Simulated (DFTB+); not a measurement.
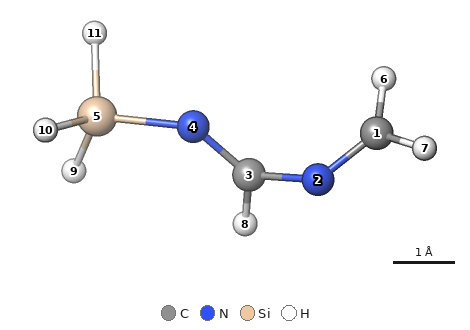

Fig. 1: The input geometry (ball-and-stick view, seen at a tilt; atoms are numbered from 1 in the order of the input). Bond lengths as drawn: C–H 1.08 to 1.10 Å, C–N 1.25 to 1.35 Å, H–Si 1.46 to 1.47 Å and N–Si 1.71 Å.

C$_{2}$H$_{6}$N$_{2}$Si: geometry relaxation

C$_{2}$H$_{6}$N$_{2}$Si, SMILES C=NC=N[SiH3], computed with GFN2-xTB, R-SCC, dispersion built in (DFTB+ 25.1).

The geometry comes from this level: GFN2-xTB.

**Input (dftb_in.hsd)**
```
Geometry = GenFormat {
  11 C
  C N Si H
     1  1     -1.549360      1.856070     -0.908400
     2  2     -0.773490      0.950190     -1.278250
     3  1     -0.301770     -0.144430     -0.639380
     4  2      0.541930     -0.092230      0.291660
     5  3      1.443050     -1.293530      1.116190
     6  4     -2.067130      1.864410      0.051270
     7  4     -1.742670      2.676630     -1.586950
     8  4     -0.638580     -1.068740     -1.135580
     9  4      1.152650     -2.685290      0.741610
    10  4      2.842160     -0.988550      0.829510
    11  4      1.093210     -1.074520      2.518330
}
Driver = gDIIS {
  MovedAtoms = 1:-1
  MaxForceComponent = 0.001
  MaxSteps = 100
  AppendGeometries = Yes
}
Hamiltonian = xTB {
  Method = "GFN2-xTB"
}
Analysis {
  PrintForces = Yes
}
Options {
  WriteResultsTag = Yes
}
ParserOptions {
  ParserVersion = 14
}
```

Hardware: 1 thread of Intel Xeon (Granite Rapids), 32 GiB of memory available, shared host.

Run as:
```bash
dftb+ > dftb.out
```

**The program's output**
```
|  DFTB+ development version (commit: a23bfb2)

Reading input file 'dftb_in.hsd'
Parser version: 14

--------------------------------------------------------------------------------
WARNING!
-> This driver is deprecated and will be removed in future versions.
Please use the GeometryOptimisation driver instead.
Path: dftbplusinput/Driver/gDIIS
Line: 16-21 (File: dftb_in.hsd)

Processed input in HSD format written to 'dftb_pin.hsd'

Starting initialization...
--------------------------------------------------------------------------------
OpenMP threads:              1
Chosen random seed:          186013791
Current stacksize:           unlimited
Mode:                        Modified gDIIS relaxation
WARNING!
-> This geometry optimisation method requires force related energies for accurate minimisation.
Self consistent charges:     Yes
SCC-tolerance:                 0.100000E-04
Max. scc iterations:                    100
Shell resolved Hubbard:      Yes
Spin polarisation:           No
Nr. of up electrons:            14.000000
Nr. of down electrons:          14.000000
Periodic boundaries:         No
Electronic solver:           Relatively robust
Mixer:                       Broyden mixer
Mixing parameter:                  0.200000
Nr. of chrg. vec. in memory:            100
Max. SCC-cycles:                        100
Nr. of moved atoms:                      11
Max. nr. of geometry steps:             100
Force tolerance:               0.100000E-02
tblite library version:      0.3.0
-> parametrization:          GFN2-xTB
-> repulsion:                Yes
-> dispersion:               Yes
-> halogen bonding:          No
-> electrostatics:           Yes
   -> isotropic:             Yes
   -> anisotropic:           Yes
   -> third-order:           Yes
Electronic temperature:              0.950045E-03 H      0.258520E-01 eV
Initial charges:             Set automatically (system chrg:   0.000E+00)
Included shells:             C:  s, p
                             N:  s, p
                            Si:  s, p, d
                             H:  s
Extra options:
                             Mulliken analysis
Force type                   original

--------------------------------------------------------------------------------

***  Geometry step: 0

 iSCC Total electronic   Diff electronic      SCC error
    1   -0.14905967E+02    0.00000000E+00    0.10693610E+01
    2   -0.15071245E+02   -0.14905967E+02    0.69963958E+00
    3   -0.15101483E+02   -0.16527811E+00    0.34623783E+00
    4   -0.15094913E+02   -0.30238272E-01    0.19583443E+00
    5   -0.15087908E+02    0.65702875E-02    0.15092257E+00
    6   -0.15090171E+02    0.70047139E-02    0.45501901E-01
    7   -0.15089279E+02   -0.22631879E-02    0.44960666E-01
    8   -0.15089882E+02    0.89200895E-03    0.11575696E-01
    9   -0.15090126E+02   -0.60273264E-03    0.67532371E-02
   10   -0.15090230E+02   -0.24423156E-03    0.40246148E-02
   11   -0.15090301E+02   -0.10340773E-03    0.81365947E-03
   12   -0.15090297E+02   -0.70948498E-04    0.87313331E-03
   13   -0.15090292E+02    0.35032772E-05    0.27958127E-03
   14   -0.15090291E+02    0.52393700E-05    0.57070537E-04
   15   -0.15090291E+02    0.11470077E-05    0.66751471E-04
   16   -0.15090291E+02    0.60705894E-08    0.75884367E-05

Total Energy:                      -14.8833284970 H         -404.9960 eV
Extrapolated to 0K:                -14.8833284970 H         -404.9960 eV
Total Mermin free energy:          -14.8833284970 H         -404.9960 eV
Force related energy:              -14.8833284970 H         -404.9960 eV

Maximal force component:             0.208084E-03
Averaged force norm:                 0.131862E-03

Geometry converged

--------------------------------------------------------------------------------
--------------------------------------------------------------------------------
--------------------------------------------------------------------------------
Missing                                +       0.01 (100.0%)       0.01 (100.0%)
Total                                  =       0.01 (100.0%)       0.01 (100.0%)
--------------------------------------------------------------------------------
```

**File detailed.out**
```
Fermi distribution function

Geometry optimization step: 0

********************************************************************************
 iSCC Total electronic   Diff electronic      SCC error
   16   -0.15090291E+02    0.60705894E-08    0.75884367E-05
********************************************************************************

Coordinates of moved atoms (au):
    1     -2.92786586      3.50746372     -1.71662709
    2     -1.46168415      1.79559874     -2.41554224
    3     -0.57026261     -0.27293312     -1.20825300
    4      1.02409920     -0.17428943      0.55115748
    5      2.72696909     -2.44441726      2.10929325
    6     -3.90630928      3.52322403      0.09688625
    7     -3.29316879      5.05809727     -2.99890066
    8     -1.20674122     -2.01962575     -2.14593504
    9      2.17819266     -5.07446230      1.40143969
   10      5.37090362     -1.86808863      1.56754660
   11      2.06586735     -2.03054837      4.75895365

 Total charge:     0.00000000

 Atomic gross charges (e)
 Atom           Charge
    1       0.04268662
    2      -0.12639544
    3       0.15320842
    4      -0.33902337
    5       0.45908037
    6       0.04907302
    7       0.07418235
    8       0.01584970
    9      -0.11759220
   10      -0.10501612
   11      -0.10605336

Nr. of electrons (up):     28.00000000
Atom populations (up)
 Atom       Population
    1       3.95731338
    2       5.12639544
    3       3.84679158
    4       5.33902337
    5       3.54091963
    6       0.95092698
    7       0.92581765
    8       0.98415030
    9       1.11759220
   10       1.10501612
   11       1.10605336

l-shell populations (up)
 Atom Sh.   l       Population
    1   1   0       1.10638896
    1   2   1       2.85092442
    2   1   0       1.37229197
    2   2   1       3.75410346
    3   1   0       1.07119218
    3   2   1       2.77559940
    4   1   0       1.42069337
    4   2   1       3.91833000
    5   1   0       1.35386688
    5   2   1       1.86746603
    5   3   2       0.31958672
    6   1   0       0.95092698
    7   1   0       0.92581765
    8   1   0       0.98415030
    9   1   0       1.11759220
   10   1   0       1.10501612
   11   1   0       1.10605336

Orbital populations (up)
 Atom Sh.   l   m       Population  Label
    1   1   0   0       1.10638896  s
    1   2   1  -1       0.93554436  p_y
    1   2   1   0       1.00159548  p_z
    1   2   1   1       0.91378458  p_x
    2   1   0   0       1.37229197  s
    2   2   1  -1       1.09833205  p_y
    2   2   1   0       1.47486803  p_z
    2   2   1   1       1.18090338  p_x
    3   1   0   0       1.07119218  s
    3   2   1  -1       0.94025452  p_y
    3   2   1   0       0.89787176  p_z
    3   2   1   1       0.93747312  p_x
    4   1   0   0       1.42069337  s
    4   2   1  -1       1.56765787  p_y
    4   2   1   0       1.16099956  p_z
    4   2   1   1       1.18967258  p_x
    5   1   0   0       1.35386688  s
    5   2   1  -1       0.60377879  p_y
    5   2   1   0       0.63024625  p_z
    5   2   1   1       0.63344099  p_x
    5   3   2  -2       0.11007913  d_xy
    5   3   2  -1       0.00690954  d_yz
    5   3   2   0       0.02539655  d_z2
    5   3   2   1       0.14450919  d_xz
    5   3   2   2       0.03269231  d_x2-y2
    6   1   0   0       0.95092698  s
    7   1   0   0       0.92581765  s
    8   1   0   0       0.98415030  s
    9   1   0   0       1.11759220  s
   10   1   0   0       1.10501612  s
   11   1   0   0       1.10605336  s

Fermi level:                        -0.3223703733 H           -8.7721 eV
Band energy:                       -14.5735048600 H         -396.5652 eV
TS:                                  0.0000000000 H            0.0000 eV
Band free energy (E-TS):           -14.5735048600 H         -396.5652 eV
Extrapolated E(0K):                -14.5735048600 H         -396.5652 eV
Input / Output electrons (q):     28.0000000000     28.0000000000

Energy H0:                         -15.1395014113 H         -411.9668 eV
Energy SCC:                          0.0492104882 H            1.3391 eV
Total Electronic energy:           -15.0902909231 H         -410.6277 eV
Repulsive energy:                    0.2133696273 H            5.8061 eV
Total energy:                      -14.8833284970 H         -404.9960 eV
Extrapolated to 0:                 -14.8833284970 H         -404.9960 eV
Total Mermin free energy:          -14.8833284970 H         -404.9960 eV
Force related energy:              -14.8833284970 H         -404.9960 eV

Non-constrained calculation

SCC converged

Full geometry written in geo_end.{xyz|gen}

Total Forces
    1      0.000208084146     -0.000048795427     -0.000203494656
    2     -0.000076581058      0.000090689248      0.000070542002
    3     -0.000036017067     -0.000010524231     -0.000086697536
    4     -0.000079161942     -0.000008273791     -0.000031595523
    5      0.000095088353     -0.000134696788      0.000040918089
    6     -0.000118889039      0.000055060739      0.000100226210
    7     -0.000025057178      0.000009228085      0.000013502431
    8      0.000004116989      0.000001548699      0.000082443300
    9      0.000042994338      0.000019040415     -0.000001577694
   10     -0.000010204746      0.000045229865     -0.000002564223
   11     -0.000004372796     -0.000018506814      0.000018297600

Maximal derivative component:        0.208084E-03 au
Max force for moved atoms::          0.208084E-03 au

Dipole moment:   -0.89736946    0.20463179   -0.27304433 au
Dipole moment:   -2.28088584    0.52012217   -0.69400952 Debye

Geometry converged
```

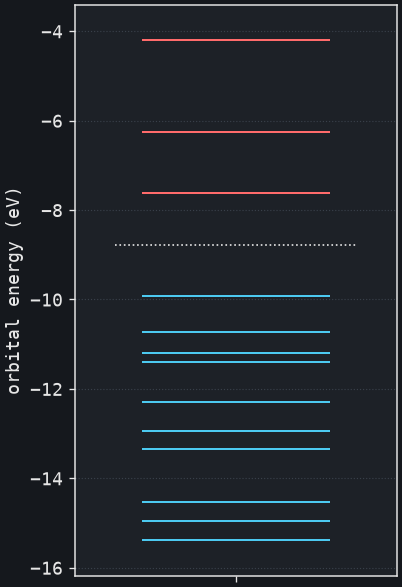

Fig. 2: Orbital energies near the frontier; the dotted line parts filled from empty levels, and levels within 0.02 eV of each other stand side by side. Highest filled −9.93 eV, lowest empty −7.62 eV, 2.31 eV apart.

**Key numbers**

- outcome: converged
- Mermin free energy: −14.883328 hartree
- basis functions: 31
- largest force: 0.015 eV/Å
- HOMO: −9.93 eV
- LUMO: −7.62 eV
- dipole moment: 2.44 D
- peak memory: 0.071 GiB

**Notes**

Settings chosen away from the usual ones: optimiser.

The DFTB+ run behind this (11 atoms in its input) took 0.04 s of wall time on one thread of Intel Xeon 6975P-C (Granite Rapids). The machine was shared with other jobs, which can slow a run.
